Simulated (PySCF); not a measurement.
Excited-state calculation, with input and output: C6H8O

- system: C6H8O (2-cyclohexen-1-one), SMILES O=C1C=CCCC1
- method: TDDFT CAM-B3LYP/def2-SVPD, vertical, IEF-PCM dimethylsulfoxide (non-equilibrium linear response), core orbitals frozen in the response (PySCF 2.14.0)

The geometry comes from this level: PBE0-D3(BJ)/def2-SVP. It belongs to a series of runs on one base structure; here: solvent dimethylsulfoxide.

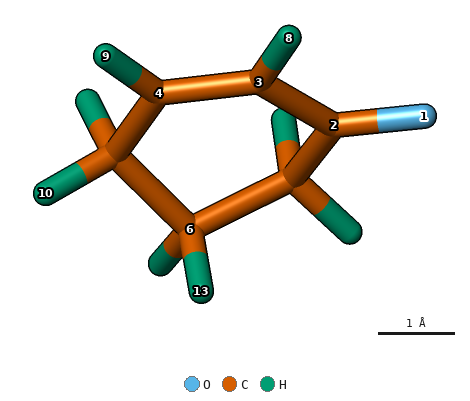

Figure 1. The structure (stick view, seen at a tilt; atoms are numbered from 1 in the order of the input).

Input
```
{"job": {"kind": "uv", "xc": "CAM-B3LYP", "basis": "def2-SVPD", "solvent": "dimethylsulfoxide", "nstates": 6, "ntriplets": 0}, "charge": 0, "multiplicity": 1}
O      1.844223    -1.994466    -0.615916
C      1.089185    -1.072591    -0.393560
C      1.588298     0.273634    -0.040985
C      0.759737     1.295334     0.233407
C     -0.729462     1.158740     0.264412
C     -1.167014    -0.290662     0.437884
C     -0.415751    -1.213122    -0.512814
H      2.674726     0.395946    -0.041368
H      1.181998     2.285174     0.440922
H     -1.144457     1.793866     1.063982
H     -1.138177     1.575088    -0.677305
H     -2.253549    -0.384427     0.288724
H     -0.963959    -0.601079     1.477243
H     -0.669195    -2.272967    -0.368329
H     -0.671491    -0.965823    -1.560547
```

The first line tells a small driver script what to run in PySCF; the rest is the geometry in Å.

Run on 1 CPU thread, shared host.

Command:
```bash
OMP_NUM_THREADS=1 python <driver script> task.json out
```

What the program printed
```
coarse grid: 12568 points
cycle   1  E = -308.1170100759  dE =  1.151e+00  |g| = 7.658e-01  |ddm| = 7.070e+00
cycle   2  E = -307.9575229861  dE =  1.595e-01  |g| = 1.235e+00  |ddm| = 2.466e+00
cycle   3  E = -308.2386155970  dE = -2.811e-01  |g| = 7.342e-02  |ddm| = 1.489e+00
cycle   4  E = -308.2397529591  dE = -1.137e-03  |g| = 4.022e-02  |ddm| = 2.057e-01
cycle   5  E = -308.2401633573  dE = -4.104e-04  |g| = 5.238e-03  |ddm| = 9.512e-02
cycle   6  E = -308.2401734593  dE = -1.010e-05  |g| = 2.164e-03  |ddm| = 1.940e-02
cycle   7  E = -308.2401752203  dE = -1.761e-06  |g| = 1.053e-03  |ddm| = 6.924e-03
final grid: 121432 points
cycle   8  E = -308.3086246424  dE = -3.353e-05  |g| = 3.685e-03  |ddm| = 9.458e-02
cycle   9  E = -308.3086234545  dE =  1.188e-06  |g| = 4.681e-03  |ddm| = 1.556e-02
cycle  10  E = -308.3086280736  dE = -4.619e-06  |g| = 6.702e-04  |ddm| = 7.061e-03
cycle  11  E = -308.3086281572  dE = -8.355e-08  |g| = 2.080e-04  |ddm| = 1.104e-03
cycle  12  E = -308.3086281673  dE = -1.015e-08  |g| = 6.340e-05  |ddm| = 5.245e-04
cycle  13  E = -308.3086281684  dE = -1.079e-09  |g| = 1.476e-05  |ddm| = 1.376e-04
cycle  14  E = -308.3086281686  dE = -1.510e-10  |g| = 7.591e-06  |ddm| = 6.820e-05
```

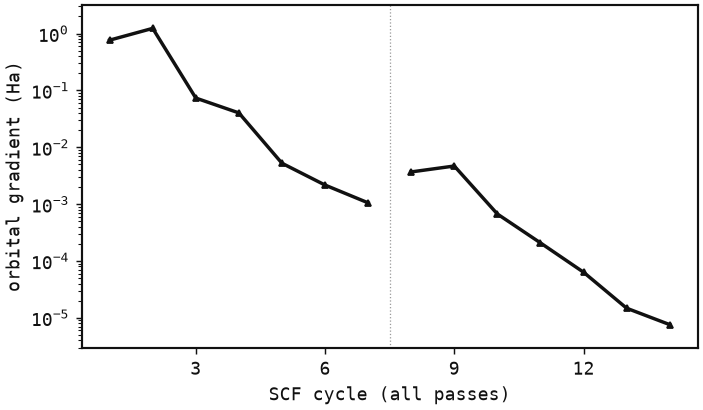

Figure 2. Convergence of the self-consistent field: orbital gradient against the SCF cycle. The dotted line marks the change from a coarse to the final integration grid. The first 7 cycles use a coarse grid, the final grid takes over at cycle 8, and the field converges after 14 cycles in all.

```
converged SCF energy = -308.3086281686

Static polarisability (au): isotropic 99.467, principal 74.310 94.131 129.960

Singlet excitations
state   eV       nm        f      main configurations
  1   4.0962    302.7   0.00033   H->L 0.94
  2   5.6957    217.7   0.39551   H-1->L 0.96
  3   6.7663    183.2   0.00309   H-3->L 0.35, H-2->L 0.35, H-4->L 0.10
  4   7.1887    172.5   0.00187   H-4->L 0.50, H-2->L 0.39
  5   7.3001    169.8   0.01828   H->L+1 0.58, H->L+2 0.23, H-4->L 0.09
  6   7.4330    166.8   0.09094   H-3->L 0.52, H-2->L 0.21, H-4->L 0.21
```

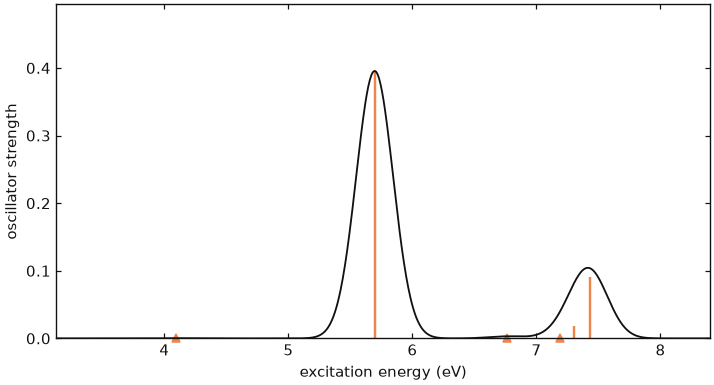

Figure 3. Computed excitations as sticks (degenerate states added up, dark ones marked on the axis), with a Gaussian envelope of 0.35 eV full width at half maximum, scaled to the tallest. Of the 6 states the lowest lies at 4.10 eV (f = 0.000); the strongest line is at 5.70 eV, or 218 nm (f = 0.396).

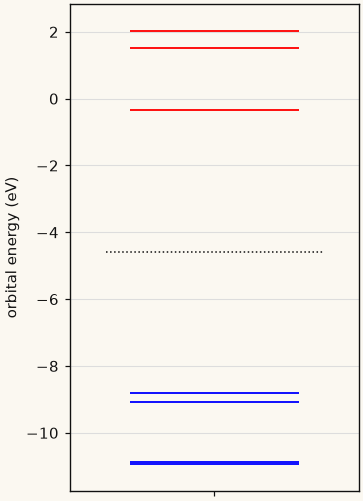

Figure 4. Orbital energies near the frontier; the dotted line parts filled from empty levels, and levels within 0.02 eV of each other stand side by side. Highest filled −8.80 eV, lowest empty −0.35 eV, 8.45 eV apart.

Results in brief

| quantity | value |
| --- | --- |
| outcome | converged |
| total energy | −308.308628 hartree |
| HOMO | −8.80 eV |
| LUMO | −0.35 eV |
| dipole moment | 5.83 D |
| mean polarisability | 99.47 a.u. |
| lowest excitation | 4.10 eV |
| wall time | 59 s |
| peak memory | 0.97 GiB |

Hardware: one thread of AMD EPYC. The machine was shared with other jobs.
